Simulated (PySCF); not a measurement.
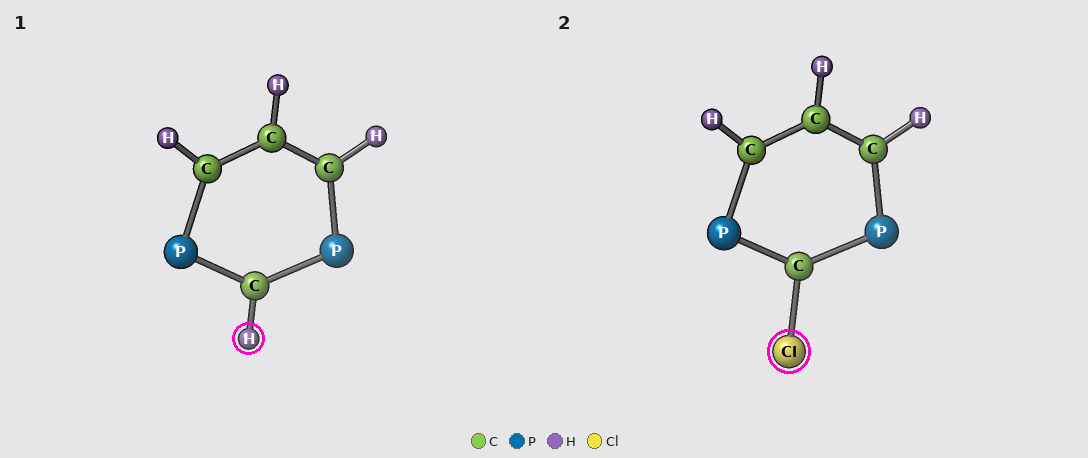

2 molecules with one skeleton, seen from the same side and at one scale; the atom that differs is circled. Each species is neutral and a spin singlet. Computed geometries: GFN2-xTB optimisations, one conformation each. Properties computed with PySCF 2.14.0.

One atom differs, called X below: H in panel 1, Cl in panel 2. Their formulas are C4H4P2 (`c1cpcpc1`), C4H3ClP2 (`Clc1pcccp1`).

In which is the GIAO shielding of the C bonded to X higher (PBE0/pcSseg-1)?

In panel 1 (X = H).

In which is the dipole moment larger (PBE0/pcSseg-1)?

In panel 2 (X = Cl).

Give the values. With GFN2-xTB: length of X–C (Å), mean angle P–C–X (°). With PBE0/pcSseg-1: dipole moment (D), HOMO energy (Kohn–Sham orbital) (eV), HOMO–LUMO gap (eV), Hirshfeld charge of X (e), GIAO shielding of the C bonded to X (ppm).

| quantity | 1 (H) | 2 (Cl) | 2 − 1 |
| --- | --- | --- | --- |
| length of X–C (Å) | 1.087 | 1.746 | +0.659 |
| mean angle P–C–X (°) | 114.2 | 113.5 | −0.7 |
| dipole moment (D) | 1.47 | 2.99 | +1.52 |
| HOMO energy (Kohn–Sham orbital) (eV) | −7.41 | −7.45 | −0.04 |
| HOMO–LUMO gap (eV) | 5.31 | 5.08 | −0.23 |
| Hirshfeld charge of X (e) | 0.04 | −0.04 | −0.08 |
| GIAO shielding of the C bonded to X (ppm) | −8.9 | −37.0 | −28.1 |

The geometry is semi-empirical. Around P such bond lengths and angles can be off by a tenth of an ångström or more and by several degrees, and values that hang on the shape move with them.

Time and hardware: of two timed runs behind this (PBE0/pcSseg-1 NMR shielding; inputs of 10 atoms), the shorter took 9.5 s of wall time and the longer 49 s, on one thread of Intel Xeon 6975P-C (where recorded). Some hosts were shared, so the times are rough.
